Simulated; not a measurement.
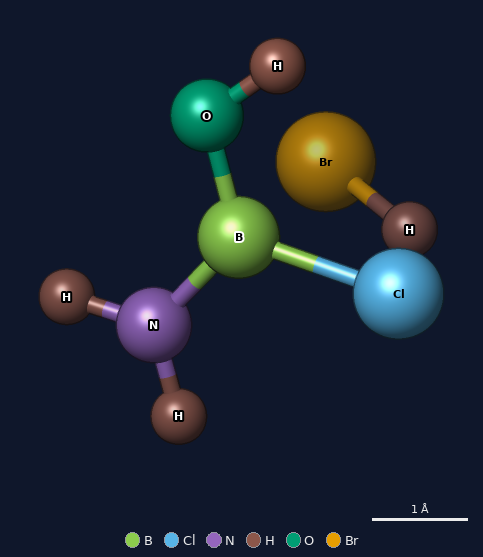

This is the input geometry for a relaxation of BNH₄OBrCl. A ball-and-stick model, seen from a free direction.

The run was meant to prepare an end point of a later path (reaction) calculation, from a guessed geometry; whether the relaxed structure still is that end point isn't judged here.

Method: RKS LDA/def2-SVP.

Input file:
```yaml
crystal:
  periodic: [false, false, false]
  atoms:
    - { symbol: B, position_ang: [0.054817, -0.310962, -0.110568] }
    - { symbol: Cl, position_ang: [0.016567, -0.97941, 1.603944] }
    - { symbol: "N", position_ang: [1.297969, -0.101461, -0.696262] }
    - { symbol: H, position_ang: [2.175952, -0.234467, -0.19509] }
    - { symbol: H, position_ang: [1.374, 0.346103, -1.612823] }
    - { symbol: O, position_ang: [-1.109041, -0.105743, -0.761638] }
    - { symbol: H, position_ang: [-1.888484, -0.279395, -0.204271] }
    - { symbol: Br, position_ang: [0.067553, 2.765008, 0.925309] }
    - { symbol: H, position_ang: [0.169767, 1.566627, 1.8332] }
basis:
  gaussian: { orbitals: def2-SVP }
hamiltonian:
  xc: lda
relax:
  f_tol: 0.03
  max_steps: 50
output:
  orbitals: {}
```

Command:
```bash
dft run input.yaml --threads 4 --pin off --max-ram 5120MiB --backend cpu --events-out ev --progress --plain --runs-dir out
```

> Predict the outcome.

After 22 accepted moves (24 points after the start) the energy has fallen by 25.5 kJ/mol. Largest force component: 0.88 eV/Å at the start, 0.015 eV/Å at the end. The line search rejected the trial steps at points 6, 21 of the run, counted from 0. The forces were under the threshold at step 7 (counted from 0), but the run went on from there. The atom that moves furthest after the best rigid fit is Br8 (1.92 Å). By element the largest moves are Br 1.92 Å, Cl 1.57 Å, H 1.45 Å, O 1.14 Å, N 0.55 Å, B 0.34 Å. Near-neighbour distances that change, for instance: Br8–H9 1.507 → 1.472 Å, B1–Cl2 1.841 → 1.815 Å, N3–H4 1.020 → 1.029 Å, B1–N3 1.390 → 1.386 Å.

Final geometry:

```xyz
9

B    -0.2524   -0.2759   -0.2569
Cl   -0.9419    0.2400    1.3406
N     0.9290    0.3020   -0.6937
H     1.4469    1.0131   -0.1604
H     1.3435    0.0315   -1.5885
O    -0.9215   -1.2112   -0.9670
H    -1.7350   -1.5251   -0.5348
Br    1.7448    2.4728    1.8054
H     0.5457    1.6191    1.8371
```

The end point in the same view:

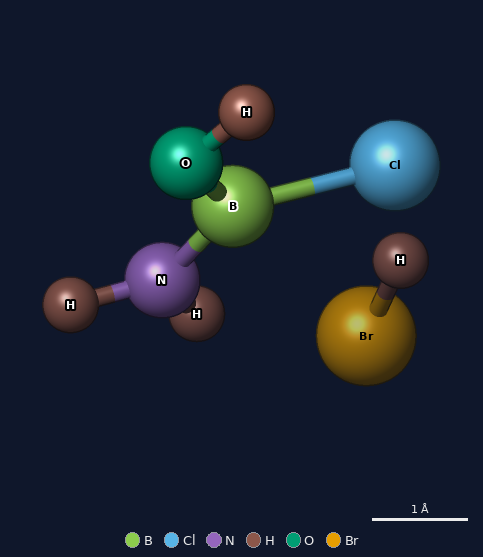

Limits of the set-up: the start holds two separate molecules, 2.6 Å apart at their closest, whose relative position is a soft coordinate and is computed without a dispersion correction.

Run time: the LDA/def2-SVP relaxation behind this (9 atoms in its input) needed 41 s of wall time on 4 threads of Arm Neoverse N1, with a peak memory of 0.18 GiB. The host was shared, and the program was a development build.
